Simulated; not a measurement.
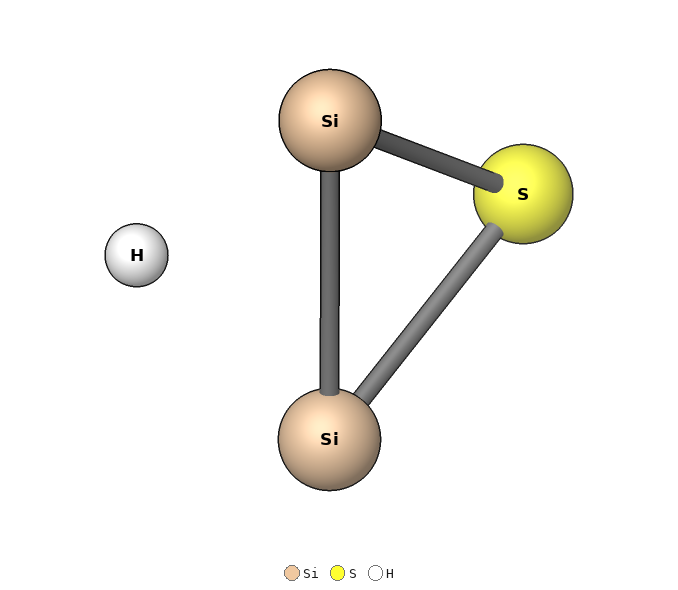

The species has charge −1 and is a spin singlet. The geometry was computed by an optimisation with PBE0-D4/def2-TZVPD. No frequency run is at hand to confirm it as a minimum. Properties computed with RKS PBE0-D4/def2-TZVPPD.

### What is the HOMO energy (Kohn–Sham orbital)?

−0.43 eV.

Run time: the PBE0-D4/def2-TZVPPD run behind this (4 atoms in its input) took 2.8 s of wall time on 2 threads of Intel Xeon Platinum 8259CL. The host was shared with other jobs. The program was a development build.
